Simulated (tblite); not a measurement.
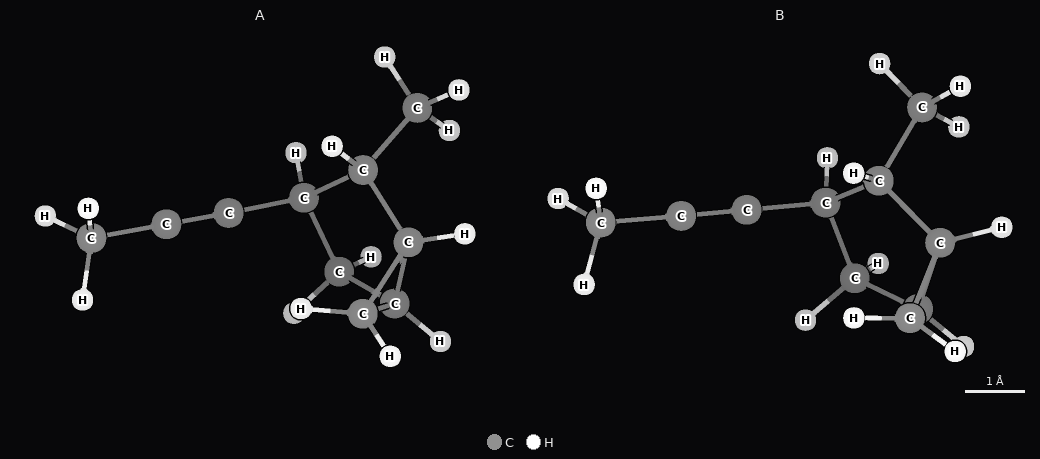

Two geometries of C10H14, drawn at one scale. One is the start of a relaxation, the other its converged end. A ball-and-stick model, seen face on.

These are results of tblite, GFN2-xTB geometry optimisation, gas phase, not measurements. 

**Which geometry has the lower energy?**

Structure A is the relaxed one. Over 109 geometry steps the energy falls by 0.763 eV. The atom that moves furthest after the best rigid fit is an H atom (0.78 Å). Largest moves by element: H 0.78 Å, C 0.48 Å. Near-neighbour distances that change, for instance: C–C 1.472 → 1.551 Å, C–H 1.117 → 1.080 Å, C–H 1.127 → 1.095 Å, C–C 1.519 → 1.545 Å. Bond angles that change, for instance: C–C–H 117.2° → 109.9°, C–C–C 123.3° → 116.4°, C–C–H 116.1° → 121.9°. Groups turn about C–C by about 20°. The run took 1.5 s on 1 thread of Arm Neoverse N1, with other jobs on the host.
